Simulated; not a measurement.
# HfN/SiC/TaN: the effect of an inserted layer, part 6 of 8

What does a monolayer at the interface do to tunnelling in HfN/SiC/TaN? The lower electrode is HfN rock salt(111), the upper one TaN rock salt(111); the barrier is SiC zinc blende(111) (whole bilayers). In the first transport cell, after relaxation, the nearest pair of electrode and barrier is N–C at 3.35 Å, at a slant, too long for a bond, at the lower face and Ta–Si at 2.97 Å, at a slant, at the upper one. A gap without bonds adds to the barrier. Added layers are forced onto the same net, whatever their own spacing. All share a net of side 3.15 Å, which strains the lower electrode by -1.7 %, the upper one by +0.8 % and the barrier by +1.7 %, against typed lattice constants near PBE's. The first steps treat the bulk electrodes alone.

PBE DFT, plane waves, PAW files (the session's first sound run).

So far, transmission at the Fermi level (a spin, zone mean): step 5 (T(E) of the junction, inserted clean, atomic planes in the barrier 6) 0.232; step 6 (conductance, inserted clean, atomic planes in the barrier 6) 0.245.

## Step 8: T(E) of the junction, inserted 2 monolayer of Pd at the left face, gap between the electrodes 13.17 Å

This step: PBE DFT, plane waves, PAW files; ballistic transmission by layer matching between semi-infinite leads.

System of this step: HfN/2 monolayer of Pd/SiC/TaN. The cell holds 38 atoms: 15 N, 7 Hf, 2 Pd, 3 C, 3 Si and 8 Ta. Its edges and angles: a = 3.150 Å, b = 3.150 Å, c = 63.236 Å, α = 90.0°, β = 90.0°, γ = 120.0°. Regions: left electrode, 15 atoms (8 N and 7 Hf); barrier, 8 atoms (2 Pd, 3 C and 3 Si); right electrode, 15 atoms (8 Ta and 7 N). Vacuum lies along c.

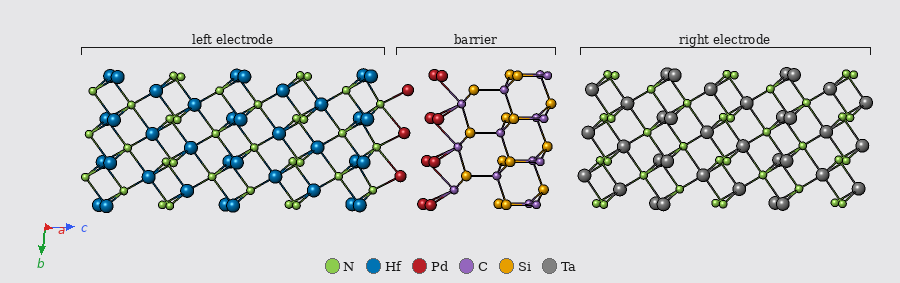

The cell of this step (nitrogen green, hafnium blue, palladium red, carbon purple, silicon orange, tantalum grey). Bonds to atoms that aren't drawn are left out. 1×3×1 cells are drawn. Some periodic images of atoms are drawn too.

A wide window again for the changed junction, to set beside the clean one.

Input file input.yaml:

```yaml
crystal:
  lattice:
    - [3.15, 0.0, 0.0]
    - [-1.575, 2.7279800219, 0.0]
    - [0.0, 0.0, 63.2363466894]
  atoms:
    - { symbol: "N", position: [0.66666667, 0.33333333, 0.1106958319] }
    - { symbol: Hf, position: [0.0, 0.0, 0.1318476653] }
    - { symbol: "N", position: [0.33333333, 0.66666667, 0.1529994988] }
    - { symbol: Hf, position: [0.66666667, 0.33333333, 0.1741513323] }
    - { symbol: "N", position: [0.0, 0.0, 0.1953031658] }
    - { symbol: Hf, position: [0.33333333, 0.66666667, 0.2164549993] }
    - { symbol: "N", position: [0.66666667, 0.33333333, 0.2376068328] }
    - { symbol: Hf, position: [0.0, 0.0, 0.2587586663] }
    - { symbol: "N", position: [0.33333333, 0.66666667, 0.2799104998] }
    - { symbol: Hf, position: [0.66666667, 0.33333333, 0.3010623333] }
    - { symbol: "N", position: [0.0, 0.0, 0.3222141668] }
    - { symbol: Hf, position: [0.33333333, 0.66666667, 0.3433660003] }
    - { symbol: "N", position: [0.66666667, 0.33333333, 0.3645178338] }
    - { symbol: Hf, position: [0.0, 0.0, 0.3856696673] }
    - { symbol: "N", position: [0.33333333, 0.66666667, 0.4025499809] }
    - { symbol: Pd, position: [0.66666667, 0.33333333, 0.4264728761] }
    - { symbol: Pd, position: [0.0, 0.0, 0.4567600366] }
    - { symbol: C, position: [0.33333333, 0.66666667, 0.4840281526] }
    - { symbol: Si, position: [0.66666667, 0.33333333, 0.4925074728] }
    - { symbol: C, position: [0.66666667, 0.33333333, 0.5230328911] }
    - { symbol: Si, position: [0.0, 0.0, 0.5325410773] }
    - { symbol: C, position: [0.0, 0.0, 0.5627646181] }
    - { symbol: Si, position: [0.33333333, 0.66666667, 0.5735735416] }
    - { symbol: Ta, position: [0.66666667, 0.33333333, 0.6108876807] }
    - { symbol: "N", position: [0.0, 0.0, 0.6302530274] }
    - { symbol: Ta, position: [0.33333333, 0.66666667, 0.6501800383] }
    - { symbol: "N", position: [0.66666667, 0.33333333, 0.6701070491] }
    - { symbol: Ta, position: [0.0, 0.0, 0.6900340599] }
    - { symbol: "N", position: [0.33333333, 0.66666667, 0.7099610707] }
    - { symbol: Ta, position: [0.66666667, 0.33333333, 0.7298880816] }
    - { symbol: "N", position: [0.0, 0.0, 0.7498150924] }
    - { symbol: Ta, position: [0.33333333, 0.66666667, 0.7697421032] }
    - { symbol: "N", position: [0.66666667, 0.33333333, 0.789669114] }
    - { symbol: Ta, position: [0.0, 0.0, 0.8095961249] }
    - { symbol: "N", position: [0.33333333, 0.66666667, 0.8295231357] }
    - { symbol: Ta, position: [0.66666667, 0.33333333, 0.8494501465] }
    - { symbol: "N", position: [0.0, 0.0, 0.8693771573] }
    - { symbol: Ta, position: [0.33333333, 0.66666667, 0.8893041681] }
kpoints:
  mp_grid: { grid: [12, 12, 1] }
scf:
  occupations: { method: fermi_dirac, width: 0.1 }
  max_iter: 150
hamiltonian:
  xc: pbe
output:
  transmission:
    kmesh: [12, 12]
    e_range: [-3, 3]
    de: 0.1
    leads: [[6, 8], [30, 32]]
  dos: { projected: true, e_range: [-6, 5], de: 0.05 }
  write_potential: true
  write_density: true
  volumetric_format: npy
  elf: true
```

Command:

```console
$ dft run input.yaml --threads 4 --pin off --max-ram 10240MiB --backend cpu --events-out ev --progress --plain --runs-dir out
```

Numbers of over 12 decimals in the logs are rounded to 6 here.

What it wrote:

```text
[...]
Crystal: 38 atoms, lattice volume = 543.399 Å³
Basis set: ecut = 420 eV, 10495 PW (Γ)
Bands: 253, of which v1, the nominal top of the filled ones, is band 211 counted from 1 (210 counted from 0)
Symmetry: 6 space group operations
[...]
k-points: 19 of 144 (time reversal used)
[...]
SCF iter   1: F=—  HF=-211905.556412 eV  |F-HF|=—  |Δ(HF+E_count)|=         —  Δρ=2.71e-2  dr2=7.96e2  ethr=1.77e-3  ⟨swp⟩=7.2  Hψ=20232  notcnv=0  defer=36
[...]
SCF iter  12: F=-211903.104120 eV  HF=-211903.104120 eV  |F-HF|=3.18e-8  |Δ(HF+E_count)|=   6.03e-8  Δρ=1.15e-6  dr2=2.27e-8  ethr=2.38e-11  ⟨swp⟩=16.8  Hψ=21918  notcnv=0
SCF 1 converged in 12 iterations: F = -211903.104120 eV  dr2 = 2.27e-8
[...]
transmission: 130 of 1254 steps passed
transmission: 254 of 1254 steps passed
[...]
transmission: 1254 of 1254 steps passed
[...]
SCF converged after 12 iterations
Free energy (F): -211903.104120 eV
[...]
Internal energy: -211902.582099 eV  (E = F + TS)
E sigma→0 (E₀):  -211902.843110 eV
Entropy (-TS):   -0.522021 eV (-13.737 meV/atom)
Fermi energy:    14.610515 eV
[...]
--- Band table (eV; the first three rows and the last of 19) ---
  k-point 0: bands = [... 207 lower, 14.1197, 14.1955, 14.1955, 14.2345, 14.3737, 14.3775, 14.3775, 14.4135, ... 38 higher]
  k-point 1: bands = [... 207 lower, 13.9609, 14.0046, 14.1328, 14.3114, 14.3492, 14.3895, 14.4203, 14.5521, ... 38 higher]
  k-point 2: bands = [... 207 lower, 14.0962, 14.1844, 14.2758, 14.3113, 14.3857, 14.4082, 14.4650, 14.7060, ... 38 higher]
  k-point 18: bands = [... 207 lower, 14.6166, 14.6607, 14.8886, 15.2309, 15.2802, 15.3096, 15.5090, 15.5151, ... 38 higher]
--- Transmission ---
  basis      : 73 plane waves across, 66 finite elements along
  points     : 19, standing for a mesh of 12 x 12
[...]
channels       : 1.333333e0 a spin
[...]
slowest decay  : 0.3544 /Å at (0.3333, 0.3333)
[...]
channels       : 1.875000e0 a spin
[...]
slowest decay  : 0.0135 /Å at (0.3333, 0.3333)
  junction   : crystal 0 to crystal 1, 16.21 to 46.04 Å
    transmission   : 9.660654e-2 a spin
[...]
```

Wall time 4.9 min (4 threads of Arm Neoverse V1, shared host); peak memory 4.8 GiB; 19 min of CPU time.

This step gave:

```yaml
free_energy: -211903.1041 eV
fermi_energy: 14.61 eV
transmission_at_the_fermi_level_a_spin_zone_mean: 0.09661
channels_of_the_lower_lead: 1.333
channels_of_the_upper_lead: 1.875
potential_step_in_the_lower_lead: 84.7 meV
potential_step_in_the_upper_lead: 26.5 meV
```

One spin. The transmission, zone mean by energy, zero at the Fermi level:

```
energy (eV)  transmission, zone mean
      -3.00                   7.3e-4
      -2.60                  0.00920
      -2.30                    0.138
      -1.90                   0.0697
      -1.60                    0.132
      -1.50                    0.211
      -1.20                   0.0801
      -1.00                    0.189
      -0.90                    0.125
      -0.60                    0.205
      -0.50                   0.0942
      -0.20                   0.0862
      -0.10                    0.147
       0.00                   0.0966
       0.20                   0.0530
       0.50                   0.0378
       0.90                   0.0758
       1.20                   0.0275
       1.60                   0.0146
       1.90                   0.0241
       2.30                   0.0278
       2.60                   0.0374
       3.00                    0.132
```

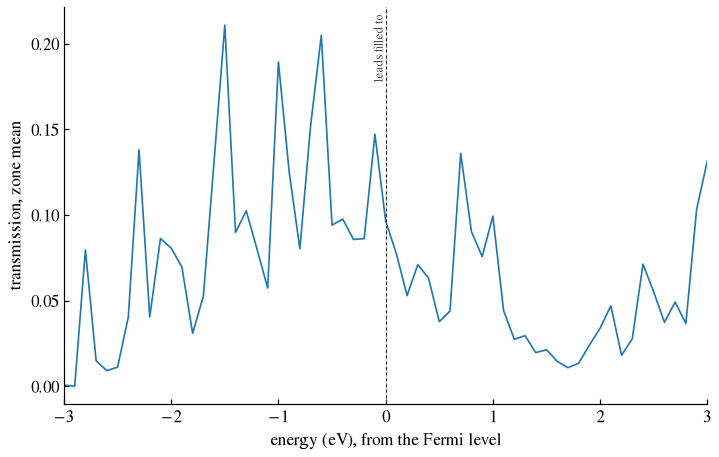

Transmission, zone mean against energy.

One spin. The open channels, zone mean by energy, zero at the Fermi level:

| energy (eV) | lower lead | upper lead |
| --- | --- | --- |
| -3.000 | 0.118 | 0.729 |
| -2.500 | 0.271 | 0.812 |
| -2.000 | 0.396 | 1.12 |
| -1.500 | 0.729 | 1.33 |
| -1.000 | 0.812 | 1.54 |
| -0.500 | 1.11 | 1.71 |
| 0.000 | 1.33 | 1.88 |
| 0.500 | 1.5 | 1.81 |
| 1.000 | 1.67 | 2.39 |
| 1.500 | 1.71 | 2.90 |
| 2.000 | 1.77 | 3.59 |
| 2.500 | 2.23 | 2.42 |
| 3.000 | 2.71 | 2.54 |

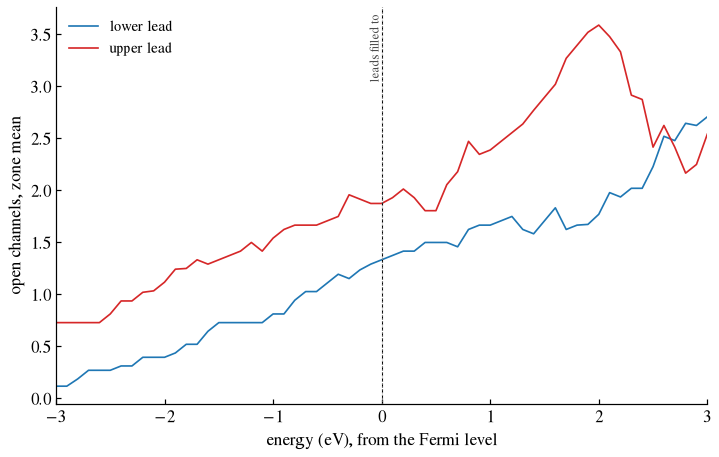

Open channels, zone mean, plotted against energy.

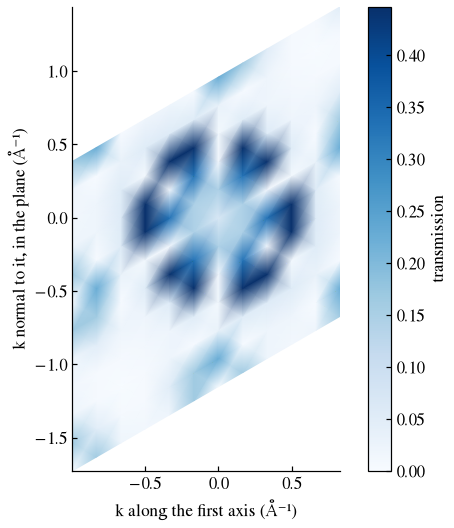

Transmission over k1 and k2. At 0.0000 eV from the Fermi level.

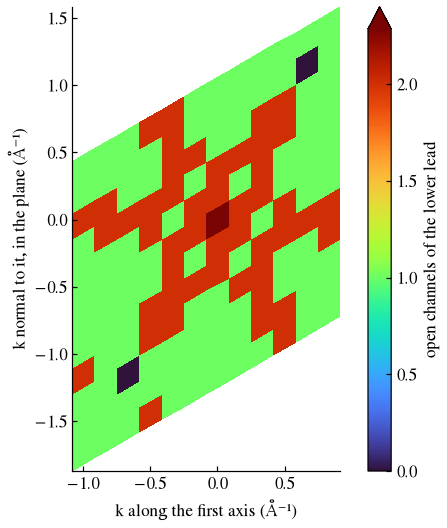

Open channels of the lower lead over k1 and k2. At 0.0000 eV from the Fermi level.

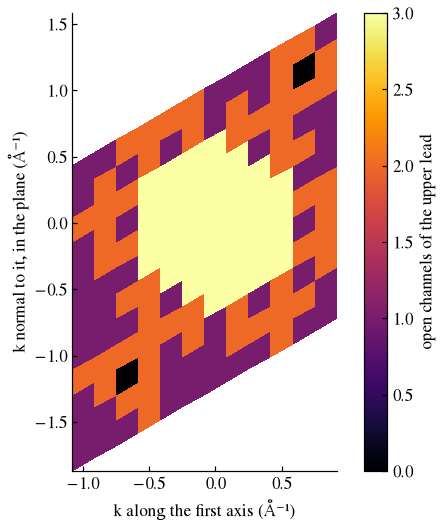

Open channels of the upper lead over k1 and k2. At 0.0000 eV from the Fermi level.

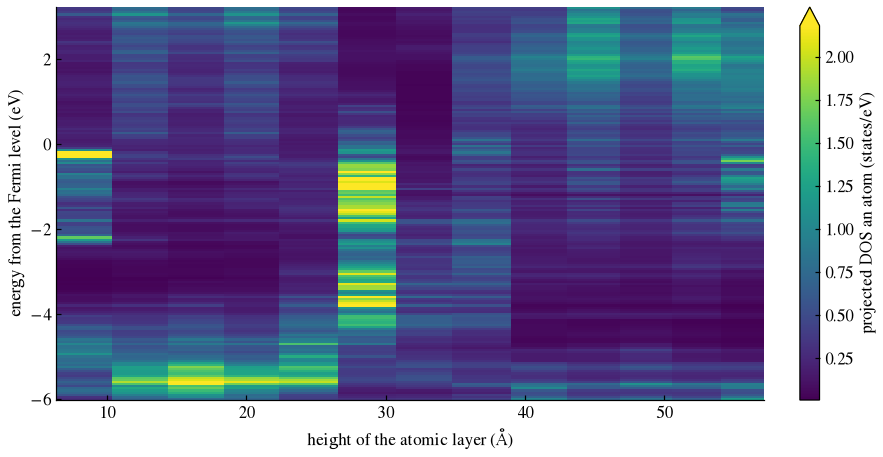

Projected DOS an atom over height of the atomic layer and energy from the Fermi level. Layers: N Hf N Hf N Hf N Hf N Hf N Hf N Hf N Pd Pd C Si C Si C Si Ta N Ta N Ta N Ta N Ta N Ta N Ta N Ta; projections on atoms miss part of the total, and the computed bands can run out at the top of the range; a column is the mean of 3 neighbouring layers, the last of those left over.

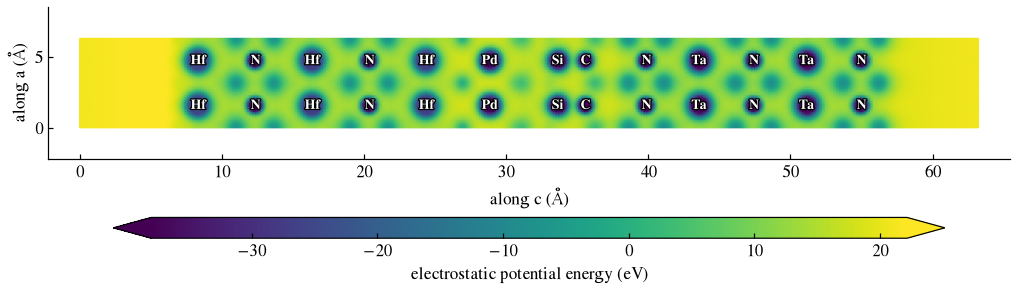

Electrostatic potential energy in the ca plane at fractional y = 0.000, with atoms of Hf and N and Pd and Si and C and Ta within 0.2 Å of it. With pseudopotentials it is smooth inside the atoms' cores, unlike the true potential. The map starts off the cell's origin, so that atoms lie inside it.

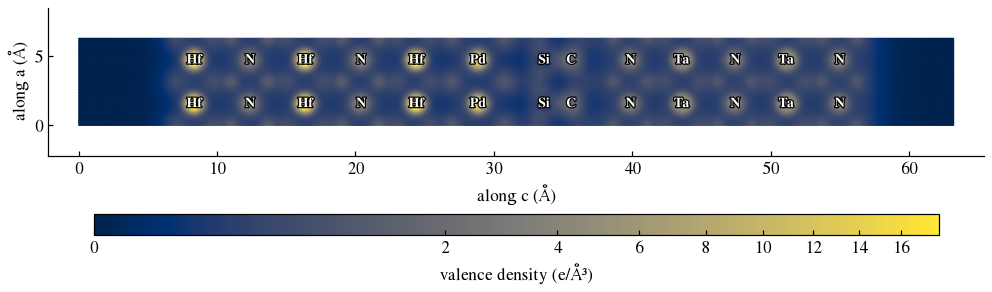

Valence density in the ca plane at fractional y = 0.000, with atoms of Hf and N and Pd and Si and C and Ta within 0.2 Å of it. It is the smooth field of the valence electrons, not physical close to the nuclei. The map starts off the cell's origin, so that atoms lie inside it. The colour scale is stretched toward low values.

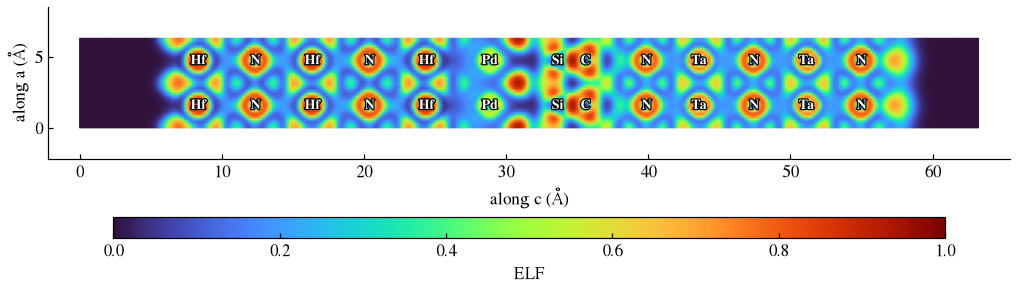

ELF in the ca plane at fractional y = 0.000, with atoms of Hf and N and Pd and Si and C and Ta within 0.2 Å of it. It is the smooth field of the valence electrons, not physical close to the nuclei. The map starts off the cell's origin, so that atoms lie inside it.

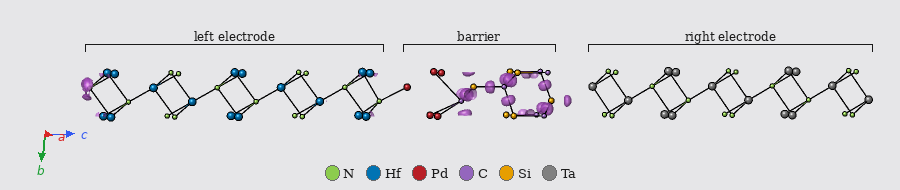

Surface of ELF = 0.85. Bonds to atoms that aren't drawn are left out.

At the Fermi level the transmission is 0.097, as a zone mean for one spin on this coarse mesh. In the worse lead the potential repeats within 85 meV, which the program flags as too much for a lead, so G carries that doubt.

(Continued in part 7 of 8.)

[Logs are printed without paths, hosts, clocks, repeated set-up lines and the standing remarks that a program may print on its own settings, such as how far it seeks lower states.]

[Hosts, paths, dates, database ids (printed as entryN), source tags and the programs' standing remarks are cut or masked in the printed files.]
